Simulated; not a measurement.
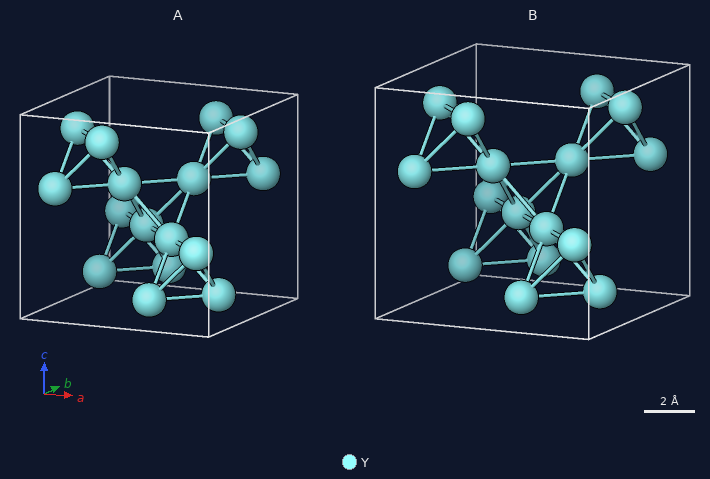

Two geometries of a crystal of Y (a generated structure, set up in Fd-3m) (coarse preliminary run), drawn at one scale. One is the start of a relaxation, the other its converged end. Style: ball-and-stick. Shown: the conventional cell (4 times the calculation's cell), from a free direction. Lengths and directions refer to the drawn axes.

All numbers below come from an electronic-structure code, DFT PBE, scalar-relativistic, plane waves, PAW. (plane-wave cutoff 420 eV; k-point mesh 4 × 4 × 4; occupations gaussian; smearing width 0.1 eV; no spin polarisation; cell and atoms relaxed; force threshold 0.04 eV/Å; at most 70 steps)

Which one is relaxed?

Structure B is the relaxed one. The energy falls by 1.666 eV per cell of the calculation in 3 accepted moves (4 points after the start). All forces vanish by symmetry, so only the cell relaxes. The pressure goes from 9.86 to 0.19 GPa. The SCF was repeated once at an unchanged geometry on a basis and grid sized afresh for the cell, which shifted the energy by 4.4 meV per cell of the calculation at most. The atoms keep their places relative to the cell (all moves are under 0.005 Å). The drawn cell changes as follows: a = b = c 8.413 → 9.529 Å (+13.3 %); the volume changes by +45.3 %. Near-neighbour distances that change, for instance: Y–Y 2.975 → 3.369 Å. The space group stays Fd-3m (No. 227).

Time and hardware: the PBE cell relaxation behind this (4 atoms in its input) took 21 s of wall time on one thread of Arm Neoverse N1, with a peak memory of 0.46 GiB. Command: `dft run input.yaml --threads 1 --pin off --max-ram 2560MiB --backend cpu --events-out ev --progress --plain --runs-dir out`. The host was shared, so the time is rough. The program was a development build.
